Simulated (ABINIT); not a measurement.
# Positron calculation, with input and output: GaO3 (part 1 of 2)

- system: GaO3 (P-3m1, 4 atoms in the cell)
- method: Kohn-Sham DFT of a periodic cell, LDA, JTH PAW LDA v2.0, no spin polarisation (ABINIT 10.8.3)

The structure was built on a prototype by a generator; it need not be a known phase.

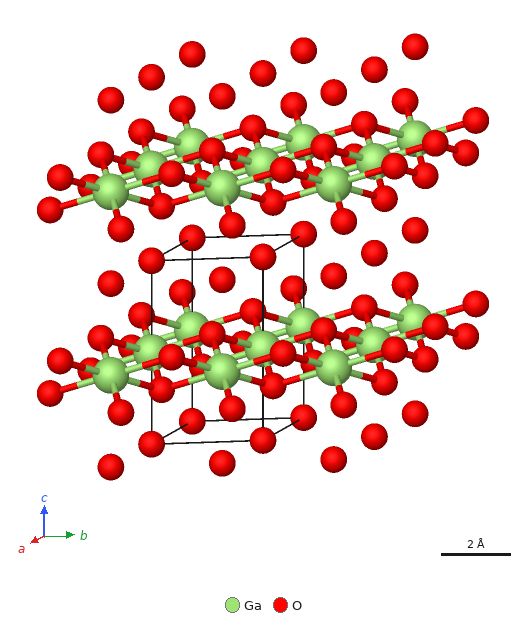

*The structure as given in the input (ball-and-stick view of the cell of the calculation, repeated 2 × 2 × 2, seen slightly off an axis; bonded neighbours outside the cell are drawn too). An atom can appear more than once, as a periodic image.*

Input file:
```
# Datasets
ndtset 2

# Pseudopotentials
pp_dirpath "./"
pseudos "Ga.LDA_PW-JTH.xml, O.LDA_PW-JTH.xml"

# Structure
structure "poscar:POSCAR"
natom 4

# Plane-wave basis
ecut 517.016339 eV
pawecutdg 38.0

# Exchange and correlation
ixc 7

# SCF cycle
nstep 80

# Output
iomode 3
prteig 0
prtebands 0
prtwf 0

# Dataset 1: electrons
kptopt1 1
ngkpt1 6 6 4
nshiftk1 1
shiftk1 0.0 0.0 0.0
nband1 20
occopt1 3
tsmear1 0.05 eV
tolvrs1 1.0e-10
prtden1 1

# Dataset 2: positron in the electrons' density
positron2 1
ixcpositron2 1
getden2 1
kptopt2 0
nkpt2 1
kpt2 0.0 0.0 0.0
nband2 1
occopt2 2
occ2 1.0
posocc2 1.0
toldfe2 1.0e-7
nline2 10
nnsclo2 2
optforces2 0
optstress2 0
prtden2 0
```

File POSCAR:
```
GaO3
1.0
    3.3066590700      0.0000000000      0.0000000000
   -1.6533295300      2.8636507500      0.0000000000
    0.0000000000      0.0000000000      5.5117628100
Ga O
1 3
Direct
    0.0000000000      0.0000000000      0.5000000000  Ga
    0.3333333300      0.6666666700      0.6266448500  O
    0.6666666700      0.3333333300      0.3733551500  O
    0.0000000000      0.0000000000      0.0000000000  O
```

Machine: 1 thread of Intel Xeon @ 2.50GHz (Skylake/Cascade Lake), 128 GiB of memory available, shared host.

Launched with:
```bash
abinit run.abi > log 2>&1
```

The program's output:
```
.Version 10.8.3 of ABINIT
 DATASET    1 : space group P-3 m 1 (#164); Bravais hP (primitive hexag.)
================================================================================
 Values of the parameters that define the memory need for DATASET  1.
     intxc =       0    ionmov =       0      iscf =      17    lmnmax =      18
     lnmax =       6     mgfft =      45  mpssoang =       3    mqgrid =    3001
     natom =       4  nloc_mem =       2    nspden =       1   nspinor =       1
    nsppol =       1      nsym =      12    n1xccc =       1    ntypat =       2
    occopt =       3   xclevel =       1
       mpw =        1404          nfft =       32805          nkpt =          24
 PAW method is used; the additional fine FFT grid is defined by:
   mgfftf=        60    nfftf =     77760
================================================================================
================================================================================

 DATASET    2 : space group P-3 m 1 (#164); Bravais hP (primitive hexag.)
================================================================================
 Values of the parameters that define the memory need for DATASET  2.
     intxc =       0    ionmov =       0      iscf =      17    lmnmax =      18
     lnmax =       6     mgfft =      45  mpssoang =       3    mqgrid =    3001
     natom =       4  nloc_mem =       2    nspden =       1   nspinor =       1
    nsppol =       1      nsym =      12    n1xccc =       1    ntypat =       2
    occopt =       2   xclevel =       1
       mpw =         689          nfft =       32805          nkpt =           1
 PAW method is used; the additional fine FFT grid is defined by:
   mgfftf=        60    nfftf =     77760
================================================================================
================================================================================

--------------------------------------------------------------------------------
------------- Echo of variables that govern the present computation ------------
--------------------------------------------------------------------------------
 -outvars: echo values of preprocessed input variables --------
            acell      1.0000000000E+00  1.0000000000E+00  1.0000000000E+00 Bohr
              amu      6.97230000E+01  1.59994000E+01
             ecut      1.90000000E+01 Hartree
           getden1          0
           getden2          1
              ixc           7
           jdtset        1    2
           kptopt1          1
           kptopt2          0
         kptrlatt        6    0    0      0    6    0      0    0    4
          kptrlen1     3.74920801E+01
          kptrlen2     3.00000000E+01
            natom           4
            nband1         20
            nband2          1
           ndtset           2
            ngfft          27      27      45
          ngfftdg          36      36      60
             nkpt1         24
             nkpt2          1
            nline1          4
            nline2         10
           nnsclo1          0
           nnsclo2          2
            nstep          80
             nsym          12
           ntypat           2
           occopt1          3
           occopt2          2
        optforces1          2
        optforces2          0
        optstress1          1
        optstress2          0
        pawecutdg      3.80000000E+01 Hartree
         positron1          0
         positron2          1
           prtden1          1
           prtden2          0
        prtebands           0
           prteig           0
            prtwf           0
            rprim      6.2486800340E+00  0.0000000000E+00  0.0000000000E+00
                      -3.1243400076E+00  5.4115156378E+00  0.0000000000E+00
                       0.0000000000E+00  0.0000000000E+00  1.0415722182E+01
           shiftk1     0.00000000E+00  0.00000000E+00  0.00000000E+00
           shiftk2     5.00000000E-01  5.00000000E-01  5.00000000E-01
          spgroup         164
           toldfe1     0.00000000E+00 Hartree
           toldfe2     1.00000000E-07 Hartree
           tolvrs1     1.00000000E-10
           tolvrs2     0.00000000E+00
           tsmear1     1.83746611E-03 Hartree
           tsmear2     1.00000000E-02 Hartree
            typat      1  2  2  2
           useylm           1
           xangst      0.0000000000E+00  0.0000000000E+00  2.7558814050E+00
                       3.3333334772E-09  1.9091005000E+00  3.4539177793E+00
                       1.6533295367E+00  9.5455025000E-01  2.0578450307E+00
                       0.0000000000E+00  0.0000000000E+00  0.0000000000E+00
            xcart      0.0000000000E+00  0.0000000000E+00  5.2078610909E+00
                       6.2990873582E-09  3.6076770918E+00  6.5269586643E+00
                       3.1243400202E+00  1.8038385459E+00  3.8887635176E+00
                       0.0000000000E+00  0.0000000000E+00  0.0000000000E+00
             xred      0.0000000000E+00  0.0000000000E+00  5.0000000000E-01
                       3.3333333333E-01  6.6666666667E-01  6.2664485000E-01
                       6.6666666667E-01  3.3333333333E-01  3.7335515000E-01
                       0.0000000000E+00  0.0000000000E+00  0.0000000000E+00
            znucl       31.00000    8.00000

================================================================================

 chkinp: Checking input parameters for consistency, jdtset=   1.

 chkinp: Checking input parameters for consistency, jdtset=   2.

================================================================================
== DATASET  1 ==================================================================

--- !DatasetInfo
iteration_state: {dtset: 1, }
dimensions: {natom: 4, nkpt: 24, mband: 20, nsppol: 1, nspinor: 1, nspden: 1, mpw: 1404, }
cutoff_energies: {ecut:  19.0, pawecutdg:  38.0, }
electrons: {nelect:   3.10000000E+01, charge:   0.00000000E+00, occopt:   3.00000000E+00, tsmear:   1.83746611E-03, }
meta: {optdriver: 0, ionmov: 0, optcell: 0, iscf: 17, paral_kgb: 0, }
...

 Exchange-correlation functional for the present dataset will be:
  LDA: Perdew-Wang 92 LSD fit to Ceperley-Alder data - ixc=7
  J.P.Perdew and Y.Wang, PRB 45, 13244 (1992)

 Real(R)+Recip(G) space primitive vectors, cartesian coordinates (Bohr,Bohr^-1):
 R(1)=  6.2486800  0.0000000  0.0000000  G(1)=  0.1600338  0.0923956  0.0000000
 R(2)= -3.1243400  5.4115156  0.0000000  G(2)=  0.0000000  0.1847911  0.0000000
 R(3)=  0.0000000  0.0000000 10.4157222  G(3)=  0.0000000  0.0000000  0.0960087
 Unit cell volume ucvol=  3.5220587E+02 bohr^3
 Angles (23,13,12)=  9.00000000E+01  9.00000000E+01  1.20000000E+02 degrees

 Coarse grid specifications (used for wave-functions):

 getcut: wavevector=  0.0000  0.0000  0.0000  ngfft=  27  27  45
         ecut(hartree)=     19.000   => boxcut(ratio)=   2.12261

 Fine grid specifications (used for densities):

 getcut: wavevector=  0.0000  0.0000  0.0000  ngfft=  36  36  60
         ecut(hartree)=     38.000   => boxcut(ratio)=   2.07589

--- Pseudopotential description ------------------------------------------------
- pspini: atom type   1  psp file is ./Ga.LDA_PW-JTH.xml
 Pseudopotential format is: paw10
 basis_size (lnmax)=  6 (lmn_size= 18), orbitals=   0   0   1   1   2   2
 Spheres core radius: rc_sph= 2.10359248
 Shapefunction is BESSEL type: shapef(r,l)=aa(1,l)*jl(q(1,l)*r)+aa(2,l)*jl(q(2,l)*r)
 Radius for shape functions =  1.80829011
 Compensation charge density is not taken into account in XC energy/potential

- pspini: atom type   2  psp file is ./O.LDA_PW-JTH.xml
 Pseudopotential format is: paw10
 basis_size (lnmax)=  4 (lmn_size=  8), orbitals=   0   0   1   1
 Spheres core radius: rc_sph= 1.41465230
 Shapefunction is SIN type: shapef(r)=[sin(pi*r/rshp)/(pi*r/rshp)]**2
 Radius for shape functions =  1.20231231
 Compensation charge density is not taken into account in XC energy/potential

   1.11014173E+03                                ecore*ucvol(ha*bohr**3)
--------------------------------------------------------------------------------

================================================================================

--- !BeginCycle
iteration_state: {dtset: 1, }
solver: {iscf: 17, nstep: 80, nline: 4, wfoptalg: 10, }
tolerances: {tolvrs: 1.00E-10, }
...

     iter   Etot(hartree)      deltaE(h)  residm     nres2
 ETOT  1  -127.38040714213    -1.274E+02 3.082E-01 4.852E+01
 ETOT  2  -128.06545312164    -6.850E-01 6.692E-03 2.359E+02
 ETOT  3  -127.51160366932     5.538E-01 1.872E-02 6.153E+01
 ETOT  4  -127.48539301458     2.621E-02 3.559E-02 3.316E+01
 ETOT  5  -127.46216400958     2.323E-02 3.676E-03 1.989E+01
 ETOT  6  -127.46549767891    -3.334E-03 1.563E-04 2.559E+01
 ETOT  7  -127.45296835790     1.253E-02 1.296E-03 1.041E+01
 ETOT  8  -127.45248103549     4.873E-04 4.264E-04 9.750E+00
 ETOT  9  -127.45079110658     1.690E-03 9.997E-05 6.708E+00
 ETOT 10  -127.44904139700     1.750E-03 1.093E-03 3.175E+00
 ETOT 11  -127.45079085976    -1.749E-03 4.160E-05 6.016E+00
 ETOT 12  -127.45532292114    -4.532E-03 3.193E-04 9.340E+00
 ETOT 13  -127.44821385810     7.109E-03 3.351E-04 5.215E-01
 ETOT 14  -127.44791122930     3.026E-04 3.894E-05 4.422E-01
 ETOT 15  -127.44755715109     3.541E-04 6.500E-06 2.317E-01
 ETOT 16  -127.44727648069     2.807E-04 1.792E-05 2.105E-02
 ETOT 17  -127.44727440362     2.077E-06 5.837E-07 2.994E-03
 ETOT 18  -127.44727301359     1.390E-06 1.890E-07 9.473E-05
 ETOT 19  -127.44727283446     1.791E-07 1.639E-07 7.844E-06
 ETOT 20  -127.44727282020     1.426E-08 8.971E-08 2.766E-06
 ETOT 21  -127.44727281909     1.112E-09 7.087E-08 4.231E-08
 ETOT 22  -127.44727281909    -4.462E-12 4.271E-08 5.344E-08
 ETOT 23  -127.44727281908     1.425E-11 3.526E-08 1.089E-08
 ETOT 24  -127.44727281908     2.103E-12 2.055E-08 3.189E-09
 ETOT 25  -127.44727281908     8.384E-13 1.700E-08 6.118E-10
 ETOT 26  -127.44727281908     3.268E-13 9.816E-09 9.945E-11

 At SCF step   26       nres2   =  9.94E-11 < tolvrs=  1.00E-10 =>converged.

 Cartesian components of stress tensor (hartree/bohr^3)
  sigma(1 1)=  5.31042722E-04  sigma(3 2)=  0.00000000E+00
  sigma(2 2)=  5.31042764E-04  sigma(3 1)=  0.00000000E+00
  sigma(3 3)=  5.09428340E-04  sigma(2 1)= -1.65527587E-11

--- !ResultsGS
iteration_state: {dtset: 1, }
comment   : Summary of ground state results
lattice_vectors:
- [  6.2486800,   0.0000000,   0.0000000, ]
- [ -3.1243400,   5.4115156,   0.0000000, ]
- [  0.0000000,   0.0000000,  10.4157222, ]
lattice_lengths: [   6.24868,    6.24868,   10.41572, ]
lattice_angles: [ 90.000,  90.000, 120.000, ] # degrees, (23, 13, 12)
lattice_volume:   3.5220587E+02
convergence: {deltae:  3.268E-13, res2:  9.945E-11, residm:  9.816E-09, diffor: null, }
etotal    :  -1.27447273E+02
entropy   :   0.00000000E+00
fermie    :   2.50282852E-03
cartesian_stress_tensor: # hartree/bohr^3
- [  5.31042722E-04,  -1.65527587E-11,   0.00000000E+00, ]
- [ -1.65527587E-11,   5.31042764E-04,   0.00000000E+00, ]
- [  0.00000000E+00,   0.00000000E+00,   5.09428340E-04, ]
pressure_GPa:  -1.5412E+01
xred      :
- [  0.0000E+00,   0.0000E+00,   5.0000E-01, Ga]
- [  3.3333E-01,   6.6667E-01,   6.2664E-01,  O]
- [  6.6667E-01,   3.3333E-01,   3.7336E-01,  O]
- [  0.0000E+00,   0.0000E+00,   0.0000E+00,  O]
cartesian_forces: # hartree/bohr
- [  5.51570230E-27,  -9.55347666E-27,  -0.00000000E+00, ]
- [ -3.86099161E-26,   4.13983989E-26,   2.61982479E-02, ]
- [  2.75785115E-26,  -2.22914456E-26,  -2.61982479E-02, ]
- [  5.51570230E-27,  -9.55347666E-27,  -0.00000000E+00, ]
force_length_stats: {min:   1.10314046E-26, max:   2.61982479E-02, mean:   1.30991239E-02, }
...

 Integrated electronic density in atomic spheres:
 ------------------------------------------------
 Atom  Sphere_radius  Integrated_density
    1        2.10359         10.93451992
    2        1.41465          4.41199272
    3        1.41465          4.41199272
    4        1.41465          4.18619150

================================================================================

 ----iterations are completed or convergence reached----

 Mean square residual over all n,k,spin=   20.458E-12; max=  98.156E-10
 reduced coordinates (array xred) for    4 atoms
       0.000000000000      0.000000000000      0.500000000000
       0.333333333333      0.666666666667      0.626644850000
       0.666666666667      0.333333333333      0.373355150000
       0.000000000000      0.000000000000      0.000000000000
 rms dE/dt=  1.1140E-01; max dE/dt=  2.7287E-01; dE/dt below (all hartree)
    1       0.000000000000      0.000000000000      0.000000000000
    2       0.000000000000     -0.000000000000     -0.272873671317
    3      -0.000000000000      0.000000000000      0.272873671317
    4       0.000000000000      0.000000000000      0.000000000000

 cartesian coordinates (angstrom) at end:
    1      0.00000000000000     0.00000000000000     2.75588140500000
    2      0.00000000333333     1.90910050000000     3.45391777930803
    3      1.65332953666667     0.95455025000000     2.05784503069197
    4      0.00000000000000     0.00000000000000     0.00000000000000
```

Timing: the ABINIT run behind this (4 atoms in its input) needed 56 s of wall time on one thread of Intel Xeon Platinum 8259CL (Skylake/Cascade Lake). The machine was shared, so the time is rough.
